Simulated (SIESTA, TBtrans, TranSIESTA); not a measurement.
# Green-function transport: 1 layer of Rh in Ta(100), on the host's in-plane sites, first of a series, part 4 of 4

How does the conductance change along a series of junctions, the first being 1 layer of Rh in Ta(100), on the host's in-plane sites? The current runs along the third cell vector; the first and last atoms are layers of the leads.

SIESTA 5.4.2, TranSIESTA 5.4.2 and TBtrans 5.4.2; PBE, numerical atomic orbitals (DZP), PseudoDojo norm-conserving files converted to PSML; Green functions with half-infinite leads (the session's first sound run).

So far, conductance (G₀): step 4 (transmission at zero bias, 14 atoms, case layers 1) 1.23; step 6 (2 layers of Rh in Ta(100), on the host's in-plane sites, case …) 1.09; step 8 (16 atoms, case layers 3) 1.01; step 10 (16 atoms, case layers 4) 0.949.

**11. Self-consistent junction, 0 V, 18 atoms, case layers 5**

This step: PBE, numerical atomic orbitals (DZP), PseudoDojo norm-conserving files converted to PSML; open system by non-equilibrium Green functions (TranSIESTA 5.4.2).

System of this step: 5 layers of Rh in Ta(100), on the host's in-plane sites. The cell holds 18 atoms: 13 Ta and 5 Rh. Cell: a = 3.320 Å, b = 3.320 Å, c = 27.951 Å, α = 90.0°, β = 90.0°, γ = 90.0°. Regions: left electrode layer, 4 atoms (4 Ta); scattering region, 10 atoms (5 Ta and 5 Rh); right electrode layer, 4 atoms (4 Ta). The structure's axis is c.

Changed here: layers 5.

DEV.fdf reads:

```
SystemLabel DEV
NumberOfAtoms 18
NumberOfSpecies 2
%block ChemicalSpeciesLabel
  1 73 Ta
  2 45 Rh
%endblock ChemicalSpeciesLabel
LatticeConstant 1.0 Ang
%block LatticeVectors
  3.320000 0.000000 0.000000
  0.000000 3.320000 0.000000
  0.000000 0.000000 27.951331
%endblock LatticeVectors
AtomicCoordinatesFormat Ang
%block AtomicCoordinatesAndAtomicSpecies
  0.000000 0.000000 0.830000 1
  1.660000 1.660000 2.490000 1
  0.000000 0.000000 4.150000 1
  1.660000 1.660000 5.810000 1
  0.000000 0.000000 7.470000 1
  1.660000 1.660000 9.130000 1
  0.000000 0.000000 10.597133 2
  1.660000 1.660000 11.871399 2
  0.000000 0.000000 13.145665 2
  1.660000 1.660000 14.419932 2
  0.000000 0.000000 15.694198 2
  1.660000 1.660000 17.161331 1
  0.000000 0.000000 18.821331 1
  1.660000 1.660000 20.481331 1
  0.000000 0.000000 22.141331 1
  1.660000 1.660000 23.801331 1
  0.000000 0.000000 25.461331 1
  1.660000 1.660000 27.121331 1
%endblock AtomicCoordinatesAndAtomicSpecies
XC.Functional GGA
XC.Authors PBE
PAO.BasisSize DZP
PAO.EnergyShift 0.01 Ry
PAO.SplitNorm 0.15
Mesh.Cutoff 300 Ry
ElectronicTemperature 300 K
Spin non-polarized
MaxSCFIterations 200
SCF.MustConverge true
SCF.DM.Tolerance 0.002
SCF.H.Tolerance 0.03 eV
TS.SCF.DM.Tolerance 0.0001
TS.SCF.H.Tolerance 2.205e-04 Ry
SCF.Mixer.Method Pulay
SCF.Mixer.Weight 0.05
SCF.Mixer.History 10
WriteMullikenPop 1
%block kgrid.MonkhorstPack
  8 0 0 0.0
  0 8 0 0.0
  0 0 2 0.0
%endblock kgrid.MonkhorstPack
%block TS.Elecs
  Left
  Right
%endblock TS.Elecs
%block TS.Elec.Left
  HS ELEC.TSHS
  DM-init bulk
  chemical-potential Left
  semi-inf-direction -A3
  electrode-position 1
  bulk true
  Eta 0.0001 eV
  Out-of-core true
  tbt.Out-of-core false
%endblock TS.Elec.Left
%block TS.Elec.Right
  HS ELEC.TSHS
  DM-init bulk
  chemical-potential Right
  semi-inf-direction +A3
  electrode-position end -1
  bulk true
  Eta 0.0001 eV
  Out-of-core true
  tbt.Out-of-core false
%endblock TS.Elec.Right
%block TS.ChemPots
  Left
  Right
%endblock TS.ChemPots
%block TS.ChemPot.Left
  mu V/2
  contour.eq
    begin
      C-Left
      T-Left
    end
%endblock TS.ChemPot.Left
%block TS.Contour.C-Left
  part circle
  from -100.0 eV + V/2 to -10 kT + V/2
  points 40
  method g-legendre
%endblock TS.Contour.C-Left
%block TS.Contour.T-Left
  part tail
  from prev to inf
  points 10
  method g-fermi
%endblock TS.Contour.T-Left
%block TS.ChemPot.Right
  mu -V/2
  contour.eq
    begin
      C-Right
      T-Right
    end
%endblock TS.ChemPot.Right
%block TS.Contour.C-Right
  part circle
  from -100.0 eV - V/2 to -10 kT - V/2
  points 40
  method g-legendre
%endblock TS.Contour.C-Right
%block TS.Contour.T-Right
  part tail
  from prev to inf
  points 10
  method g-fermi
%endblock TS.Contour.T-Right
TS.Elecs.Neglect.Principal true
TS.Contours.Eq.Pole 2.5 eV
%block TS.Contours.nEq
  neq
%endblock TS.Contours.nEq
%block TS.Contour.nEq.neq
  part line
  from -|V|/2 - 5 kT to |V|/2 + 5 kT
  delta 0.02 eV
  method mid-rule
%endblock TS.Contour.nEq.neq
Diag.ParallelOverK true
SaveElectrostaticPotential true
DM.UseSaveDM true
SolutionMethod transiesta
TS.Voltage 0 eV
TS.SCF.dQ.Converge false
TS.Contours.nEq.Eta 0.005 eV
```

Launch:

```bash
OMP_NUM_THREADS=1 mpirun -n 4 siesta DEV.fdf > s4.scf0.out
```

What it wrote:

```text
[...]
initatomlists: Number of atoms, orbitals, and projectors:     18   342   506
siesta: k-grid: Number of k-points = 77
ts: Voltage                                         =    0.0000 Volts
Attempting to read DM, EDM from TSDE file... Failed...
Attempting to read DM from file... Failed...
InitMesh: MESH = 36 x 36 x 300 = 388800
[...]
iscf     Eharris(eV)        E_KS(eV)     FreeEng(eV)     dDmax    Ef(eV) dHmax(eV)
[...]
ts-scf:   28   -43676.267806   -43676.232882   -43676.232882  0.000471 -3.670675  0.021259
[...]
ts-scf:   30   -43676.247869   -43676.240529   -43676.240529  0.000217 -3.670675  0.005237
ts-q:   147.990    49.985     1.997    49.985     2.025 -0.215E-02
ts-scf:   31   -43676.227625   -43676.234095   -43676.234095  0.000066 -3.670675  0.002041
[...]
SCF Convergence by DM+H criterion
max |DM_out - DM_in|         :     0.0000655724
max |H_out - H_in|      (eV) :     0.0020410588
     Q(TS) - Q(dev)          :    -0.0021548921
SCF cycle converged after 31 iterations
Total charge                  [Q]  :    253.99785
Excess charge                [dQ]  : -2.15489E-03
siesta:         Total =  -38973.619327
siesta:         Fermi =      -3.670675
Job completed
```

Run time: 6.3 min. Hardware: 4 MPI ranks of Arm Neoverse V1, shared host; peak memory 1.1 GiB.

The open region is not held to a fixed charge; it ends 0.0022 electron under neutrality, which is small. The largest force on an atom between the electrode layers and over 3 Å from them is 1.8 eV/Å, so this geometry lies well off its minimum at this level.

**12. Transmission at zero bias, 18 atoms, case layers 5**

This step: PBE, numerical atomic orbitals (DZP), PseudoDojo norm-conserving files converted to PSML; open system by non-equilibrium Green functions (TBtrans 5.4.2).

TBT.fdf reads:

```
TS.Voltage 0 eV
%block TBT.k
  16 0 0 0.0
  0 16 0 0.0
  0 0 1 0.0
%endblock TBT.k
%block TBT.Contour.line
  from -1.02 eV to 1.02 eV
  delta 0.04 eV
  method mid-rule
%endblock TBT.Contour.line
TBT.T.Bulk true
TBT.DOS.Gf true
TBT.T.Eig 0
TBT.Elecs.Eta 0.0001 eV
%include DEV.fdf
```

Launch:

```bash
OMP_NUM_THREADS=1 mpirun -n 4 tbtrans TBT.fdf > s4.tbt0.out
```

What it wrote:

```text
[set-up: chosen lines alone; mixer, timer, moment and ruler lines and repeats of a warning are left out throughout]
                           *  WELCOME TO TBtrans  *
reinit: Reading from file TBT.fdf
reinit: System Label: DEV
tbt: Number of transport k-points = 130
tbt: Electronic temperature (reference)             =  300.0000 K
tbt: No applied bias
tbt:           >> Electrodes <<
tbt: >> Left
tbt:   Chemical shift                               =    0.000000 eV
tbt:   Electronic temperature                       =  300.000000 K
[...]
tbt:   Electronic temperature                       =  300.000000 K
tbt:   Electrode self-energy imaginary Eta          =  0.1000E-03 eV
ts:              >> TBtrans contour <<
 Left principal cell is perfect!
 Right principal cell is perfect!
Region (10): [A]-device
  [ 5 -- 14 ]
  [ 1 -- 4 ]
  [ 5 -- 9 ]
  [ 15 -- 18 ]
  [ 10 -- 14 ]
Region (3): [TRI] device region
tbt: [memory] sum of electrode and sparse: 11.828 MB
tbt: Estimated file size of DEV.TBT.nc: 8.734 MB
[...]
Currents (ensure entire Fermi function window):
Left -> Right, V [V] / I [A]:  0.00000     V /  0.00000     A
Left -> Right, V [V] / P [W]:  0.00000     V /  0.00000     W
```

It took 94 s on 4 MPI ranks; peak memory 0.21 GiB.

One spin. Transmission against energy, zero at the Fermi level:

```
energy (eV)  transmission
     -1.000         0.815
     -0.800         0.670
     -0.600         0.652
     -0.400         0.950
     -0.200          1.17
      0.000         0.990
      0.200         0.824
      0.400         0.787
      0.600         0.513
      0.800         0.332
      1.000         0.298
```

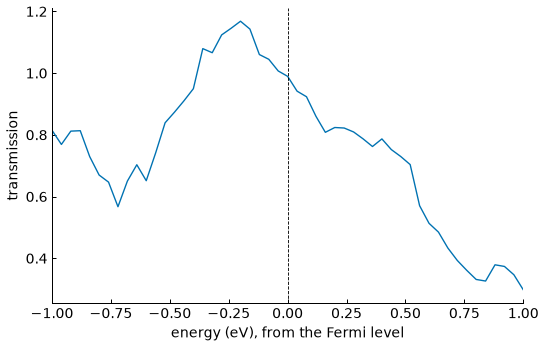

Transmission, plotted against energy.

The conductance is 0.981 G0, 20 % under that of the case layers 1. By hand: Mott's formula S = −(π²k²T/3e) d ln T/dE has the factor 7.33 µV/K × eV at 300 K; T(−0.05 eV) = 1.017 and T(+0.05 eV) = 0.9372 give a slope of -0.813 per eV and S ≈ 5.96 µV/K, against 6.10 from the full integral. Per area that is a resistance of 0.00145 Ω µm², or 0.894 fΩ m² once the contact resistance of the lead's 2.557 channels (thermal mean) is taken off.

**13. Self-consistent junction, 0 V, 18 atoms, case layers 6**

This step: PBE, numerical atomic orbitals (DZP), PseudoDojo norm-conserving files converted to PSML; open system by non-equilibrium Green functions (TranSIESTA 5.4.2).

System of this step: 6 layers of Rh in Ta(100), on the host's in-plane sites. The cell holds 18 atoms: 12 Ta and 6 Rh. Its edges and angles: a = 3.320 Å, b = 3.320 Å, c = 27.566 Å, α = 90.0°, β = 90.0°, γ = 90.0°. Regions: left electrode layer, 4 atoms (4 Ta); scattering region, 10 atoms (4 Ta and 6 Rh); right electrode layer, 4 atoms (4 Ta). The structure's axis is c.

Changed here: layers 6.

DEV.fdf: that of step 11 with these lines changed.

```diff
@@ -11,3 +11,3 @@
   0.000000 3.320000 0.000000
-  0.000000 0.000000 27.951331
+  0.000000 0.000000 27.565597
 %endblock LatticeVectors
@@ -26,9 +26,9 @@
   0.000000 0.000000 15.694198 2
-  1.660000 1.660000 17.161331 1
-  0.000000 0.000000 18.821331 1
-  1.660000 1.660000 20.481331 1
-  0.000000 0.000000 22.141331 1
-  1.660000 1.660000 23.801331 1
-  0.000000 0.000000 25.461331 1
-  1.660000 1.660000 27.121331 1
+  1.660000 1.660000 16.968464 2
+  0.000000 0.000000 18.435597 1
+  1.660000 1.660000 20.095597 1
+  0.000000 0.000000 21.755597 1
+  1.660000 1.660000 23.415597 1
+  0.000000 0.000000 25.075597 1
+  1.660000 1.660000 26.735597 1
 %endblock AtomicCoordinatesAndAtomicSpecies
```

Launch:

```bash
OMP_NUM_THREADS=1 mpirun -n 4 siesta DEV.fdf > s5.scf0.out
```

What it wrote:

```text
[...]
initatomlists: Number of atoms, orbitals, and projectors:     18   342   492
siesta: k-grid: Number of k-points = 77
ts: Voltage                                         =    0.0000 Volts
Attempting to read DM, EDM from TSDE file... Failed...
Attempting to read DM from file... Failed...
InitMesh: MESH = 36 x 36 x 288 = 373248
[...]
iscf     Eharris(eV)        E_KS(eV)     FreeEng(eV)     dDmax    Ef(eV) dHmax(eV)
[...]
ts-scf:   14   -45095.668084   -45095.683514   -45095.683514  0.000357 -3.664861  0.005908
[...]
ts-scf:   16   -45095.700051   -45095.697145   -45095.697145  0.000181 -3.664861  0.004234
ts-q:   152.023    49.985     1.995    49.985     1.995 -0.177E-02
ts-scf:   17   -45095.695436   -45095.696285   -45095.696285  0.000060 -3.664861  0.002314
[...]
SCF Convergence by DM+H criterion
max |DM_out - DM_in|         :     0.0000601202
max |H_out - H_in|      (eV) :     0.0023135967
     Q(TS) - Q(dev)          :    -0.0017685656
SCF cycle converged after 17 iterations
Total charge                  [Q]  :    257.99823
Excess charge                [dQ]  : -1.76857E-03
siesta:         Total =  -40393.081517
siesta:         Fermi =      -3.664861
Job completed
```

It took 4.6 min on 4 MPI ranks; peak memory 1.1 GiB.

The open region is not held to a fixed charge; it ends 0.0018 electron under neutrality, which is small. The largest force on an atom between the electrode layers and over 3 Å from them is 1.4 eV/Å, so this geometry lies well off its minimum at this level.

**14. T(E) at 0 V, 18 atoms, case layers 6**

This step: PBE, numerical atomic orbitals (DZP), PseudoDojo norm-conserving files converted to PSML; open system by non-equilibrium Green functions (TBtrans 5.4.2).

TBT.fdf is that of step 12.

Launch:

```bash
OMP_NUM_THREADS=1 mpirun -n 4 tbtrans TBT.fdf > s5.tbt0.out
```

What it wrote:

```text
[set-up: chosen lines alone; mixer, timer, moment and ruler lines and repeats of a warning are left out throughout]
                           *  WELCOME TO TBtrans  *
reinit: Reading from file TBT.fdf
reinit: System Label: DEV
tbt: Number of transport k-points = 130
tbt: Electronic temperature (reference)             =  300.0000 K
tbt: No applied bias
tbt:           >> Electrodes <<
tbt: >> Left
tbt:   Chemical shift                               =    0.000000 eV
tbt:   Electronic temperature                       =  300.000000 K
[...]
tbt:   Electronic temperature                       =  300.000000 K
tbt:   Electrode self-energy imaginary Eta          =  0.1000E-03 eV
ts:              >> TBtrans contour <<
 Left principal cell is perfect!
 Right principal cell is perfect!
Region (10): [A]-device
  [ 5 -- 14 ]
  [ 1 -- 4 ]
  [ 5 -- 9 ]
  [ 15 -- 18 ]
  [ 10 -- 14 ]
Region (3): [TRI] device region
tbt: [memory] sum of electrode and sparse: 11.629 MB
tbt: Estimated file size of DEV.TBT.nc: 8.734 MB
[...]
Currents (ensure entire Fermi function window):
Left -> Right, V [V] / I [A]:  0.00000     V /  0.00000     A
Left -> Right, V [V] / P [W]:  0.00000     V /  0.00000     W
```

Run time: 93 s. Hardware: 4 MPI ranks; peak memory 0.21 GiB.

One spin. Transmission against energy, zero at the Fermi level:

```
energy (eV)  transmission
     -1.000         0.744
     -0.880         0.833
     -0.800         0.713
     -0.600         0.686
     -0.400          1.14
     -0.200         0.925
      0.000         0.748
      0.200         0.862
      0.400         0.716
      0.600         0.542
      0.800         0.411
      1.000         0.269
```

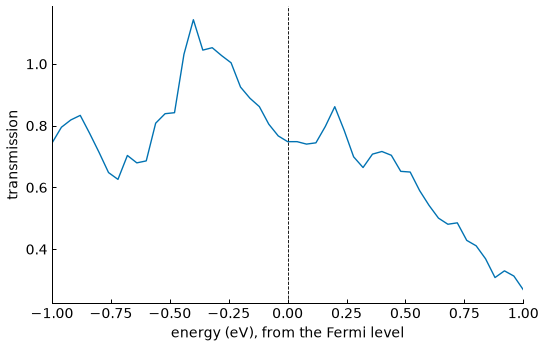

Transmission, plotted against energy.

The conductance is 0.759 G0, 0.62 times that of the case layers 1. Per area that is a resistance of 0.00187 Ω µm², or 1.32 fΩ m² once the contact resistance of the lead's 2.557 channels (thermal mean) is taken off.

**15. Side by side**

The runs compared:

```
    case  conductance (G₀)
layers 1             1.225
layers 2             1.085
layers 3             1.008
layers 4            0.9485
layers 5            0.9807
layers 6            0.7590
```

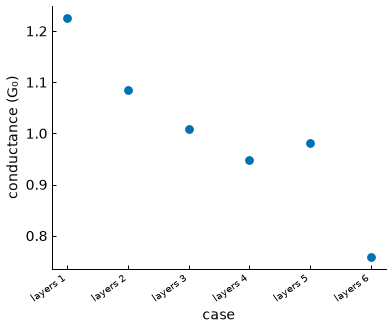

The series as plots.

The runs together. The transmission by energy, zero at the Fermi level:

```
energy (eV)  layers 1  layers 2  layers 3  layers 4  layers 5  layers 6
    -1.0000     0.839     0.859     0.769     0.703     0.815     0.744
    -0.9600     0.842     0.874     0.835     0.735     0.769     0.795
    -0.7600     0.738     0.812     0.790     0.614     0.647     0.648
    -0.5200     0.854     0.802     0.812     0.707     0.839     0.839
    -0.2800      1.14      1.02      1.16     0.810      1.12      1.03
    -0.2400      1.19      1.06      1.15     0.869      1.15      1.00
    -0.1200      1.26      1.16      1.12     0.944      1.06     0.862
    -0.0400      1.24      1.12      1.06     0.967      1.01     0.767
     0.0000      1.21      1.10      1.01     0.940     0.990     0.748
     0.2400      1.18     0.971     0.759     0.732     0.822     0.785
     0.4800      1.02     0.811     0.476     0.589     0.730     0.652
     0.7600     0.651     0.621     0.405     0.477     0.361     0.429
     1.0000     0.487     0.481     0.354     0.248     0.298     0.269
```

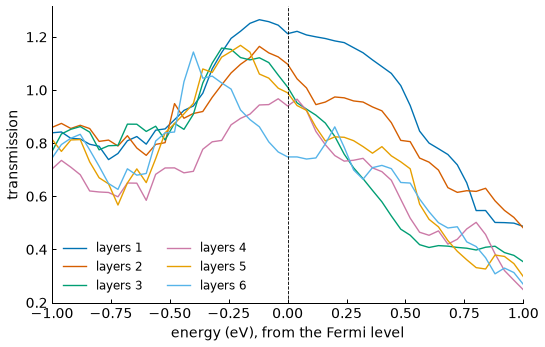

Transmission against energy.

**16. Trend over the series**

This step: conductance over a series of junctions (SIESTA post-processed).

The members are gathered to read the trend.

Conductance against layers:

```
layers  conductance (G0 = 2e²/h, a cell)
  1.00                              1.23
  2.00                              1.09
  3.00                              1.01
  4.00                             0.949
  5.00                             0.981
  6.00                             0.759
```

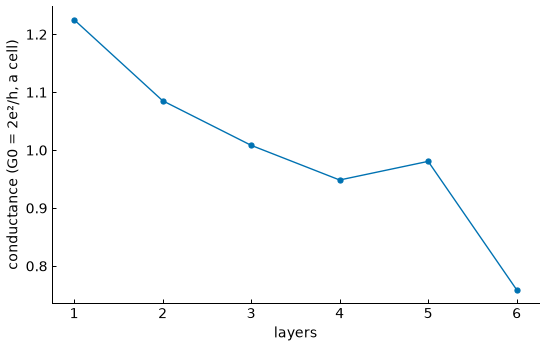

Conductance against layers.

**17. Summary of results**

```json
{
  "conductance, layers 1": "1.23 G₀",
  "conductance, layers 6": "0.759 G₀"
}
```

The conductance goes from 1.23 to 0.759 G0 as the number of layers goes from 1 to 6, falling but for a rise from 4 to 5. In the case layers 1 the junction passes 48 % of what the lead's channels allow. The geometry stands as built, unrelaxed; at zero bias the first case bears forces up to 1.3 eV/Å on atoms away from the electrode layers. The transverse mesh and the energy step were not refined, so the conductance is not shown to be converged. TranSIESTA warns that the electrodes have fewer than the 20 k-points along the current that it recommends. The film keeps the host's in-plane lattice and layer stacking, a strained phase that need not be stable. On a (100) face fcc and bcc stackings are joined by the ratio c/a, 1 for bcc and 1.41 for fcc; the thickest film has 0.77. Spin-orbit coupling is left out. Of the session's 22 records, 8 are not shown: repeated electrode runs and relaxations, cycles of the same form as earlier ones, some side tests of settings, or summaries that rest on unsound runs.

[Logs are printed without paths, hosts, clocks, repeated set-up lines and the standing remarks that a program may print on its own settings, such as how far it seeks lower states.]

[Hosts, paths, dates, database ids (printed as entryN), source tags and the programs' standing remarks are cut or masked in the printed files.]

[The hand estimate by Mott's formula is printed only where it lies within 25 % of the full integral.]
